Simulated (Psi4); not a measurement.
# HF/3-21G run of C3H8O (SMILES CCOC)

What is the energy change on altering one bond length of C3H8O at HF/3-21G? 

The calculation is run with Psi4 1.11.

**1. The system as given**

The species is C3H8O (12 atoms), meant as a singlet with charge 0. SMILES: `CCOC`. The coordinates come from a PBE0-D4/def2-TZVP relaxation. This is one conformer, not always the lowest.

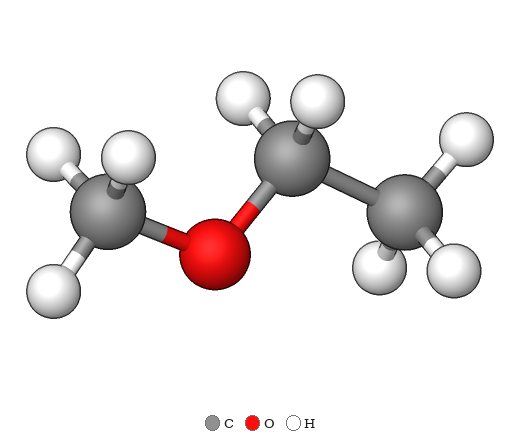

Viewed from a chosen angle; carbon grey, oxygen red, hydrogen white.

**2. Energy and gradient at HF/3-21G**

Input file input.json:

```json
{
  "schema_name": "qcschema_input",
  "schema_version": 1,
  "molecule": {
    "schema_name": "qcschema_molecule",
    "schema_version": 2,
    "symbols": ["C", "C", "O", "C", "H", "H", "H", "H", "H", "H", "H", "H"],
    "geometry": [-2.93361084, 0.95298888, 1.38668103, -0.80162182, -0.58184667, 0.28723837, 1.18372444, 1.05238848, -0.37340988, 3.24522667, -0.23432604, -1.41219233, -3.61655786, 2.33267793, 0.01341706, -2.30263128, 1.97022846, 3.0670255, -4.50491811, -0.27552207, 1.91693818, -1.44450665, -1.6304557, -1.39272815, -0.12925727, -1.99252723, 1.66314796, 4.69067819, 1.1612367, -1.86875016, 4.04042343, -1.61136947, -0.07445521, 2.71856, -1.24740821, -3.1484727],
    "molecular_charge": 0,
    "molecular_multiplicity": 1,
    "fix_symmetry": "c1"
  },
  "driver": "gradient",
  "model": {
    "method": "scf",
    "basis": "3-21G"
  },
  "keywords": {
    "puream": true,
    "e_convergence": 1e-09,
    "d_convergence": 1e-08,
    "scf_type": "pk",
    "scf_properties": ["DIPOLE", "MAYER_INDICES", "MULLIKEN_CHARGES"]
  }
}
```

Started as:

```bash
$ psi4 --qcschema input.json -n 1 --memory 1600MB
```

stdout:

```text
[...]
  Running in c1 symmetry.
[...]
  Nuclear repulsion =  134.219735086248534
[...]
  Multiplicity = 1
[...]
  Nalpha       = 17
  Nbeta        = 17
[...]
    Number of basis functions: 52
[...]
   @RHF iter   1:  -191.97432220113791   -8.12305e-01   6.05613e-03 ADIIS/DIIS
[...]
   @RHF iter  11:  -192.03473299339404   -1.53477e-12   5.71581e-09 DIIS
[...]
  @RHF Final Energy:  -192.03473299339404
   => Energetics <=
    Nuclear Repulsion Energy =            134.2197350862485337
    One-Electron Energy =                -526.3042069399421052
    Two-Electron Energy =                 200.0497388602995272
    Total Energy =                       -192.0347329933940443
[...]
 Multipole Moments:
 ------------------------------------------------------------------------------------
     Multipole            Electronic (a.u.)      Nuclear  (a.u.)        Total (a.u.)
 ------------------------------------------------------------------------------------
 L = 1.  Multiply by 2.5417464519 to convert [e a0] to [Debye]
 Dipole X            :          1.1131142           -1.0955661            0.0175481
 Dipole Y            :          1.1467282           -1.7742759           -0.6275477
 Dipole Z            :         -0.3436784            0.2619444           -0.0817340
 Magnitude           :                                                    0.6330913
[...]
  Mulliken Charges: (a.u.)
   Center  Symbol    Alpha    Beta     Spin     Total
       1     C     3.30240  3.30240  0.00000 -0.60481
       2     C     3.02096  3.02096  0.00000 -0.04193
       3     O     4.33005  4.33005  0.00000 -0.66009
       4     C     3.11641  3.11641  0.00000 -0.23281
       5     H     0.39121  0.39121  0.00000  0.21759
       6     H     0.39123  0.39123  0.00000  0.21755
       7     H     0.40409  0.40409  0.00000  0.19182
       8     H     0.41103  0.41103  0.00000  0.17793
       9     H     0.41104  0.41104  0.00000  0.17792
      10     H     0.39404  0.39404  0.00000  0.21193
      11     H     0.41377  0.41377  0.00000  0.17246
[...]
  -Total Gradient:
     Atom            X                  Y                   Z
    ------   -----------------  -----------------  -----------------
       1        0.013159639569    -0.008584809569    -0.006736148486
       2        0.011294775048     0.025749273064    -0.001815588322
       3        0.002582638993    -0.018421751486    -0.003289113120
       4       -0.027624282941     0.009545740102     0.013051037923
       5       -0.003274604338     0.004245935764    -0.003781124330
       6        0.000836543135     0.003141127150     0.005758896869
       7       -0.003957354595    -0.003403073110     0.001296429463
       8       -0.001473678351    -0.003939853019    -0.007680716937
       9        0.004177249662    -0.005486708938     0.005407082816
      10        0.004653054457     0.005368897472    -0.001378868891
      11        0.002529706023    -0.004856943466     0.005912720516
      12       -0.002903686663    -0.003357833963    -0.006744607499
[...]
```

Wall time 2.5 s (1 thread of Intel Xeon Platinum 8488C (Sapphire Rapids), shared host); peak memory 0.19 GiB.

**3. The distorted shape, same level**

Input file job.inp:

```
memory 1.6 GB

molecule molecule1 {
  C     -2.30159571     2.16871584     3.47026471
  C     -0.16960670     0.63388028     2.37082205
  O      1.81573957     2.26811544     1.71017380
  C      3.87724180     0.98140092     0.67139135
  H     -2.98454273     3.54840488     2.09700073
  H     -1.67061616     3.18595541     5.15060918
  H     -3.87290299     0.94020489     4.00052186
  H     -0.81249153    -0.41472874     0.69085553
  H      0.50275786    -0.77680027     3.74673164
  H      5.32269331     2.37696366     0.21483351
  H      4.67243855    -0.39564251     2.00912847
  H      2.71856000    -1.24740821    -3.14847270
  units au
  symmetry c1
  no_reorient
  no_com
}

set basis 3-21G
set puream true
set e_convergence 1e-09
set d_convergence 1e-08
set scf_type pk

E = gradient("scf")
```

Started as:

```bash
$ psi4 job.inp job.out -n 1
```

job.out, cut to the lines that bear on the results:

```text
[...]
  Running in c1 symmetry.
[...]
  Nuclear repulsion =  131.155585576268436
[...]
  Multiplicity = 1
[...]
  Nalpha       = 17
  Nbeta        = 17
[...]
    Number of basis functions: 52
[...]
   @RHF iter   1:  -191.76498479735449   -9.94160e-01   5.79423e-03 ADIIS/DIIS
[...]
   @RHF iter  13:  -191.83285897470819   -1.13687e-12   3.06697e-09 DIIS
[...]
  @RHF Final Energy:  -191.83285897470819
   => Energetics <=
    Nuclear Repulsion Energy =            131.1555855762684359
    One-Electron Energy =                -519.2861036614777959
    Two-Electron Energy =                 196.2976591105011721
    Total Energy =                       -191.8328589747081878
[...]
 Multipole Moments:
 ------------------------------------------------------------------------------------
     Multipole            Electronic (a.u.)      Nuclear  (a.u.)        Total (a.u.)
 ------------------------------------------------------------------------------------
 L = 1.  Multiply by 2.5417464519 to convert [e a0] to [Debye]
 Dipole X            :        -26.7852420           26.8380492            0.0528072
 Dipole Y            :        -48.1899725           48.0658549           -0.1241177
 Dipole Z            :        -66.6082860           67.5174673            0.9091813
 Magnitude           :                                                    0.9191325
[...]
  -Total Gradient:
     Atom            X                  Y                   Z
    ------   -----------------  -----------------  -----------------
       1        0.011618206024    -0.010458416400    -0.007703430626
       2        0.028525388690     0.033922613675    -0.007106122688
       3       -0.033602176441     0.012670004199     0.033303869596
       4       -0.004740771789    -0.014781103887    -0.002288801469
       5       -0.003079422623     0.004532286216    -0.003765917290
       6        0.001706868739     0.002815357336     0.005167465384
       7       -0.004714541067    -0.003197330448     0.001660595919
       8       -0.006197170264    -0.006743654663    -0.007616062218
       9        0.002928559163    -0.006866212260     0.006084246773
      10        0.011206846352     0.011049031188     0.017317490525
      11        0.012824581679     0.009350588741     0.022865466534
      12       -0.016476368461    -0.032293163695    -0.057918800441
[...]
```

Wall time 2.7 s (1 thread of Intel Xeon Platinum 8488C (Sapphire Rapids), shared host); peak memory 0.19 GiB.

**4. What came out**

Level: HF/3-21G.

| quantity | value |
| --- | --- |
| first shape: total energy | -192.03473 Eh |
| first shape: dipole moment | 1.61 D |
| first shape: HOMO energy | -11.03 eV |
| first shape: LUMO energy | 7.15 eV |
| first shape: HOMO–LUMO gap | 18.18 eV |
| first shape: largest force on an atom | 1.646 eV/Å |
| distorted shape: total energy | -191.83286 Eh |
| distorted shape: dipole moment | 2.34 D |
| distorted shape: HOMO energy | -8.26 eV |
| distorted shape: LUMO energy | 1.20 eV |
| distorted shape: HOMO–LUMO gap | 9.46 eV |
| distorted shape: largest force on an atom | 3.514 eV/Å |
| energy change with the C4–H12 bond stretched from 1.100 to 2.419 Å | 5.493 eV |

**Reading.** One bond (distorted shape) is far stretched, which a spin-restricted single reference describes badly; a broken-symmetry solution may lie lower. With the C4–H12 bond stretched from 1.100 to 2.419 Å the energy rises by 5.49 eV (530 kJ/mol). The first shape isn't relaxed at this level, so the change isn't measured from a minimum. A restricted reference can't describe the breaking bond well at this length. The largest force (first shape) is 1.65 eV/Å: the shape isn't a stationary point for this species at this level.
